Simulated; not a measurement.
# Run report: C5H8, single-point calculation

System: C5H8, SMILES C1CC2CC12.
Method: PBE/def2-SVP, RKS.

The geometry comes from this level: PBE0-D4/def2-TZVP.

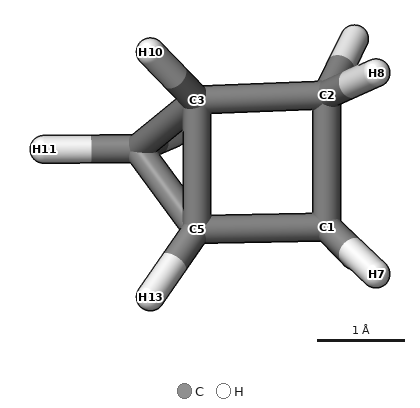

*The structure as given in the input (stick view, seen at a tilt; atoms are numbered from 1 in the order of the input).*

## Input
```yaml
crystal:
  periodic: [false, false, false]
  atoms:
    - {symbol: C, position_ang: [-0.795730, 0.701410, -0.647570]}
    - {symbol: C, position_ang: [-0.913310, -0.799570, -0.266570]}
    - {symbol: C, position_ang: [0.189090, -0.607760, 0.765970]}
    - {symbol: C, position_ang: [1.419840, -0.085020, 0.103220]}
    - {symbol: C, position_ang: [0.304310, 0.863190, 0.392610]}
    - {symbol: H, position_ang: [-0.513080, 0.933420, -1.678310]}
    - {symbol: H, position_ang: [-1.702620, 1.254840, -0.402210]}
    - {symbol: H, position_ang: [-1.881680, -1.030970, 0.178010]}
    - {symbol: H, position_ang: [-0.706150, -1.531140, -1.052730]}
    - {symbol: H, position_ang: [0.223940, -1.064500, 1.747000]}
    - {symbol: H, position_ang: [2.288750, 0.009560, 0.743960]}
    - {symbol: H, position_ang: [1.644610, -0.363270, -0.923660]}
    - {symbol: H, position_ang: [0.442030, 1.719820, 1.040270]}
basis:
  gaussian:
    orbitals: def2-SVP
    final_grid: {core_spheres: 8, valence_spheres: 7, degree: 29}
hamiltonian:
  xc: {name: PBE}
```

Launched with:
```bash
dft run in.yaml --threads 1 --pin off --max-ram 3480MiB --events-out events.jsonl --progress --plain --runs-dir runs
```

## What the program printed
```
Functional definition: PBE
  name "PBE"
  parameter kappa = 0.804
  parameter beta = 0.06672455060314922
  exchange = pbe_x(kappa = kappa, mu = beta*pi^2/3)
  correlation = pbe_c(beta = beta)
1254 factors; their error is unknown
mean field evaluation 1: about -5290.9596 eV, gradient 6.6e1 eV
mean field evaluation 2: about -5270.5176 eV, gradient 1.1e2 eV
mean field evaluation 4: about -5302.7544 eV, gradient 4.7e0 eV
mean field evaluation 8: about -5302.8054 eV, gradient 7.6e-2 eV
mean field evaluation 16: about -5302.7220 eV, gradient 2.4e-5 eV
mean field -5302.72198866 eV, -194.8714387694 hartree, gradient 2.4e-5 eV, S^2 0.000000; 0 other end points of the search recorded, 0 dependent functions left out
reference -5302.72204283 eV, -194.8714407601 hartree; 19, 19 occupied and 91, 91 virtual orbitals, 1254 factors
Total energy: -5302.72204283 eV, -194.8714407601 hartree
```

## Summary

```json
{"quantity": "outcome", "value": "converged"}
{"quantity": "total energy", "value": "−194.871441 hartree"}
{"quantity": "basis functions", "value": "110"}
{"quantity": "SCF solution under orbital rotations", "value": "stable"}
{"quantity": "hardware", "value": "1 thread of Arm Neoverse V1, 24 GiB of memory available, shared host"}
{"quantity": "wall time", "value": "1.9 s"}
{"quantity": "peak memory", "value": "0.12 GiB"}
```
